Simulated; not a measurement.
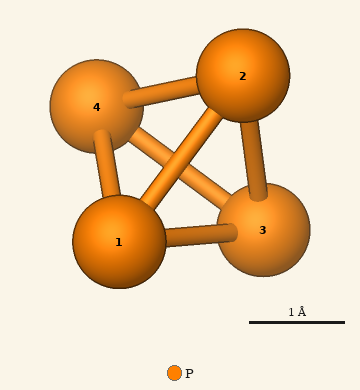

*The starting structure (ball-and-stick view, seen at a tilt; atoms are numbered from 1 in the order of the input).*

Bond lengths as drawn: P–P 2.18 Å.

**Geometry relaxation, with input and output: P4 (charge +1)**

- system: P4, charge +1, multiplicity 2
- method: B3LYP/def2-SVP, UKS

The geometry comes from this level: PBE0-D4/def2-TZVP. Figures and captions count atoms from 1; the log counts them from 0 in places.

Input
```yaml
crystal:
  periodic: [false, false, false]
  atoms:
    - {symbol: P, position_ang: [-0.724800, -0.100000, 1.119400]}
    - {symbol: P, position_ang: [1.294900, 0.109800, 0.315700]}
    - {symbol: P, position_ang: [-0.185000, -1.091700, -0.749800]}
    - {symbol: P, position_ang: [-0.385100, 1.081900, -0.685200]}
basis:
  gaussian:
    orbitals: def2-SVP
total_charge: 1
magnetization:
  spin_polarized: true
  initial_magnetization: 1
hamiltonian:
  xc: {name: B3LYP}
relax: {}
```

Machine: 1 thread of Intel Xeon @ 2.50GHz (Skylake/Cascade Lake), 12 GiB of memory available, shared host.

Launched with:
```bash
dft run in.yaml --threads 1 --pin off --max-ram 3480MiB --events-out events.jsonl --progress --plain --runs-dir runs
```

What the program printed
```
The last accepted step is kept in runs//last_step.txt (removed where the run ends without a failure and the disk answers)
Functional definition: B3LYP
  name "B3LYP"
  parameter a0 = 0.2
  parameter ax = 0.72
  parameter ac = 0.81
  exchange = (1 - a0 - ax)*slater_x + ax*b88_x + a0*exact_x
  correlation = (1 - ac)*vwn_rpa_c + ac*lyp_c
716 factors; integrals over basis functions are off by at most 1.1e-4 eV
mean field evaluation 1: about -37134.5943 eV, gradient 1.5e1 eV
mean field evaluation 2: about -37134.5249 eV, gradient 1.6e1 eV
mean field evaluation 4: about -37136.1091 eV, gradient 2.0e-1 eV
mean field evaluation 8: about -37136.1120 eV, gradient 1.8e-2 eV
mean field evaluation 16: about -37136.1121 eV, gradient 8.3e-3 eV
mean field evaluation 32: about -37136.1127 eV, gradient 6.3e-6 eV
mean field evaluation 64: about -37135.6651 eV, gradient 3.1e0 eV
mean field evaluation 96: about -37135.9950 eV, gradient 1.1e0 eV
mean field -37136.11275491 eV, -1364.7269719816 hartree, gradient 2.4e-6 eV, S^2 0.753924; 14 other end points of the search recorded, 0 dependent functions left out
the calculation of the forces begins
reference -37136.11295392 eV, -1364.7269792950 hartree; 30, 29 occupied and 42, 43 virtual orbitals, 716 factors
relax step   1: F+E_penalty+E_count = -37136.11275491 eV  Δ(F+E_penalty+E_count) = +0.000e0 eV  max|allowed force component| = 2.417e0 eV/Å  Δτ_max = 0.0000 Å  (497 SCF iters, accepted)
these checks for a lower state are left out or cut short: starts, cluster_reference, orbital_swaps, neighbouring_geometries, increment
716 factors; integrals over basis functions are off by at most 1.4e-4 eV
mean field -37136.68079860 eV, -1364.7478472022 hartree, gradient 1.1e-5 eV, S^2 0.756696; 1 other end points of the search recorded, 0 dependent functions left out
the calculation of the forces begins
reference -37136.68099760 eV, -1364.7478545153 hartree; 30, 29 occupied and 42, 43 virtual orbitals, 716 factors
relax step   2: F+E_penalty+E_count = -37136.68079860 eV  Δ(F+E_penalty+E_count) = -5.680e-1 eV  max|allowed force component| = 8.684e-1 eV/Å  Δτ_max = 0.0878 Å  (41 SCF iters, accepted)
these checks for a lower state are left out or cut short: starts, cluster_reference, orbital_swaps, neighbouring_geometries, increment
716 factors; integrals over basis functions are off by at most 1.6e-4 eV
mean field -37136.80032569 eV, -1364.7522397416 hartree, gradient 7.4e-6 eV, S^2 0.759335; 0 other end points of the search recorded, 0 dependent functions left out
the calculation of the forces begins
reference -37136.80052338 eV, -1364.7522470067 hartree; 30, 29 occupied and 42, 43 virtual orbitals, 716 factors
relax step   3: F+E_penalty+E_count = -37136.80032569 eV  Δ(F+E_penalty+E_count) = -1.195e-1 eV  max|allowed force component| = 1.542e-1 eV/Å  Δτ_max = 0.0652 Å  (31 SCF iters, accepted)
these checks for a lower state are left out or cut short: starts, cluster_reference, orbital_swaps, neighbouring_geometries, increment
716 factors; integrals over basis functions are off by at most 1.6e-4 eV
mean field -37136.80239466 eV, -1364.7523157752 hartree, gradient 1.6e-5 eV, S^2 0.759689; 0 other end points of the search recorded, 0 dependent functions left out
the calculation of the forces begins
reference -37136.80259255 eV, -1364.7523230472 hartree; 30, 29 occupied and 42, 43 virtual orbitals, 716 factors
relax step   4: F+E_penalty+E_count = -37136.80239466 eV  Δ(F+E_penalty+E_count) = -2.069e-3 eV  max|allowed force component| = 1.161e-2 eV/Å  Δτ_max = 0.0074 Å  (28 SCF iters, accepted)
these checks for a lower state are left out or cut short: starts, cluster_reference, orbital_swaps, neighbouring_geometries, increment
716 factors; integrals over basis functions are off by at most 1.6e-4 eV
mean field evaluation 128: about -37136.8024 eV, gradient 1.5e-5 eV
mean field -37136.80240249 eV, -1364.7523160629 hartree, gradient 1.4e-5 eV, S^2 0.759697; 0 other end points of the search recorded, 0 dependent functions left out
the calculation of the forces begins
reference -37136.80260040 eV, -1364.7523233359 hartree; 30, 29 occupied and 42, 43 virtual orbitals, 716 factors
relax step   5: F+E_penalty+E_count = -37136.80240249 eV  Δ(F+E_penalty+E_count) = -7.829e-6 eV  max|allowed force component| = 2.052e-4 eV/Å  Δτ_max = 0.0003 Å  (23 SCF iters, accepted)
```

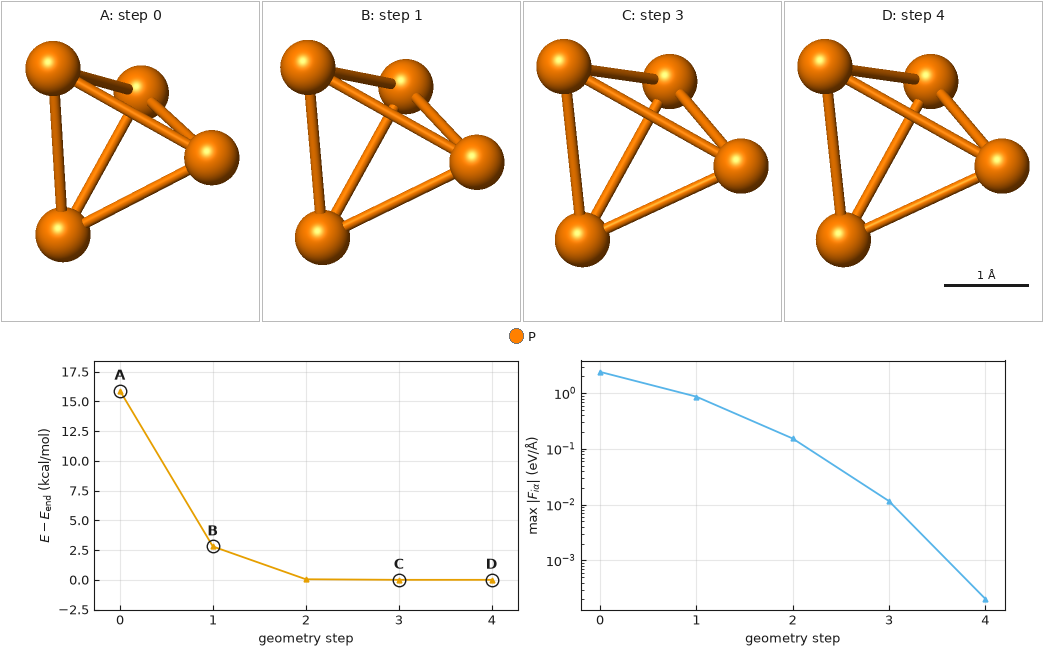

*Frames of the relaxation (ball-and-stick view, seen at a tilt) above the curves, on which the letters mark them (the first geometry is step 0 here and step 1 in the log).*

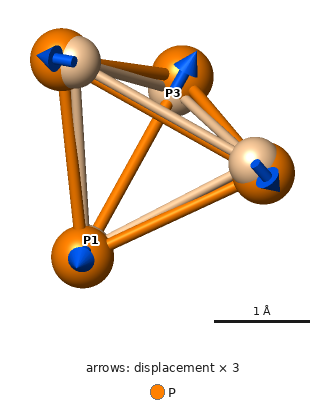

*Start (faint) and end (solid) with the displacements as blue arrows, magnified 3 times (ball-and-stick view, seen at a tilt). The two geometries are laid on each other by the best rigid fit.*

Over 4 geometry steps the energy falls by 15.9 kcal/mol. The largest force component goes from 2.4 to 0.0002 eV/Å. The largest moves after the best rigid fit, 0.16 Å, are those of P1, P2, P3 and P4. Among the contacts that change: P1–P3 2.184 → 2.438 Å, P1–P2 2.184 → 2.189 Å. Among the angles that change: P2–P1–P4 60.0° → 67.7°, P2–P1–P3 60.0° → 56.2°. (Atoms are counted from 1 in the order of the input.)

```
716 factors; integrals over basis functions are off by at most 1.6e-4 eV
mean field -37136.80240249 eV, -1364.7523160629 hartree, gradient 1.4e-5 eV, S^2 0.759697; 1 other end points of the search recorded, 0 dependent functions left out
the calculation of the forces begins
reference -37136.80260040 eV, -1364.7523233359 hartree; 30, 29 occupied and 42, 43 virtual orbitals, 716 factors
Total energy: -37136.80260040 eV, -1364.7523233359 hartree
Atom 0 at    -0.698810     0.032812     1.204749 Å, force     0.000184    -0.000061     0.000114 eV/Å
Atom 1 at     1.335135    -0.021858     0.397150 Å, force    -0.000061     0.000067     0.000205 eV/Å
Atom 2 at    -0.096220    -1.074232    -0.881756 Å, force    -0.000144     0.000113    -0.000130 eV/Å
Atom 3 at    -0.540106     1.063278    -0.720043 Å, force     0.000021    -0.000118    -0.000189 eV/Å
Dipole moment:     0.000000     0.000000    -0.000000 e Å
```

Trajectory as extended XYZ (Å, eV, eV/Å), 5 frames, from step=1 to step=5
```
4
Properties=species:S:1:pos:R:3:forces:R:3 step=1 energy=-37136.11276
P    -0.7248   -0.1000    1.1194   -0.4308   1.5477   2.2208
P     1.2949    0.1098    0.3157    1.8433  -1.5230   1.3373
P    -0.1850   -1.0917   -0.7498    0.9133  -0.9171  -2.4165
P    -0.3851    1.0819   -0.6852   -2.3259   0.8924  -1.1416
4
Properties=species:S:1:pos:R:3:forces:R:3 step=2 energy=-37136.68080
P    -0.7114   -0.0275    1.1671   -0.1024   0.6063   0.7605
P     1.3182    0.0379    0.3604    0.5987  -0.5976   0.4898
P    -0.1366   -1.0833   -0.8226    0.3683  -0.2584  -0.8684
P    -0.4702    1.0728   -0.7048   -0.8647   0.2497  -0.3819
4
Properties=species:S:1:pos:R:3:forces:R:3 step=3 energy=-37136.80033
P    -0.6983    0.0278    1.1989   -0.0710   0.0292   0.1494
P     1.3308   -0.0170    0.3932    0.1542  -0.0277   0.0603
P    -0.0992   -1.0726   -0.8749    0.0061  -0.1141  -0.1231
P    -0.5332    1.0617   -0.7171   -0.0893   0.1126  -0.0866
4
Properties=species:S:1:pos:R:3:forces:R:3 step=4 energy=-37136.80239
P    -0.6987    0.0328    1.2045   -0.0065  -0.0018   0.0101
P     1.3348   -0.0219    0.3970    0.0116   0.0019   0.0028
P    -0.0962   -1.0740   -0.8815   -0.0025  -0.0100  -0.0064
P    -0.5400    1.0630   -0.7199   -0.0026   0.0099  -0.0065
4
Properties=species:S:1:pos:R:3:forces:R:3 step=5 energy=-37136.80240
P    -0.6988    0.0328    1.2047    0.0002  -0.0001   0.0001
P     1.3351   -0.0219    0.3972   -0.0001   0.0001   0.0002
P    -0.0962   -1.0742   -0.8818   -0.0001   0.0001  -0.0001
P    -0.5401    1.0633   -0.7200    0.0000  -0.0001  -0.0002
```

Key numbers

```tsv
quantity	value
outcome	converged
total energy	−1364.752323 hartree
basis functions	72
largest force	0.000 eV/Å
⟨S²⟩	0.760
SCF solution under orbital rotations	stable
wall time	59 s
peak memory	0.25 GiB
```
